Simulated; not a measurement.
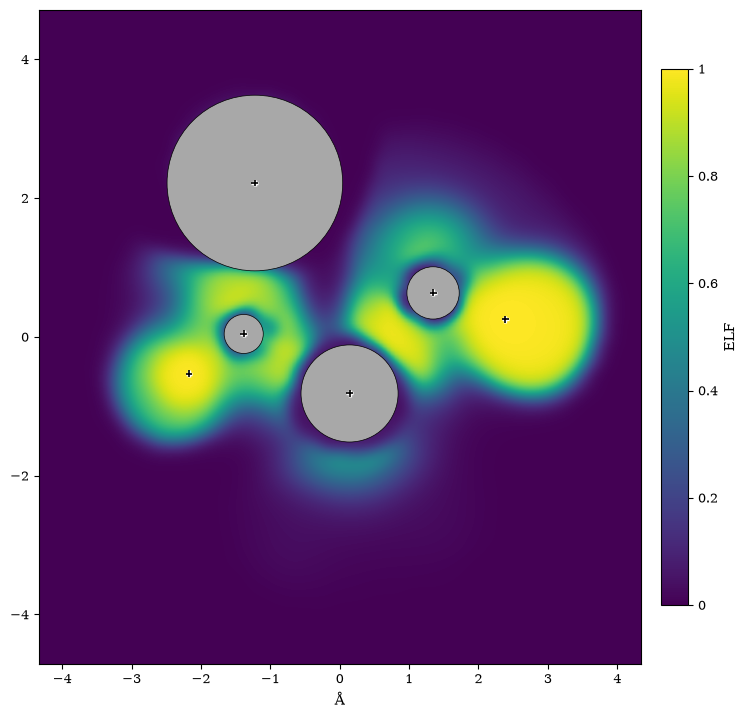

The electron localisation function on a plane through atoms (crosses mark nuclei in the plane; grey discs cover the cores).

Level of theory: isolated molecule in a Gaussian basis; Kohn-Sham density functional theory, functional PBE0.

Candidates:
A. CH3GeN
B. C2H8NaOSi (charge +1)
C. C3H10Sn

Which system is this?

Answer. Candidate B: C2H8NaOSi on the plane of atoms O4, Na3 and Si5, which holds C, Na, O, Si and H. Si–O (1.75 Å): the ELF peaks at about 0.90 between the atoms (a shared but strongly polarised pair). C–Si (1.89 Å): the ELF peaks at about 0.95 between the atoms: a shared electron pair.

Time and hardware: 3 timed runs behind this (inputs of 6 to 14 atoms) needed 2.4 to 9.3 s of wall time each, on 2 threads of Arm Neoverse V1 or Arm Neoverse V2. The hosts were shared, and the program was a development build.
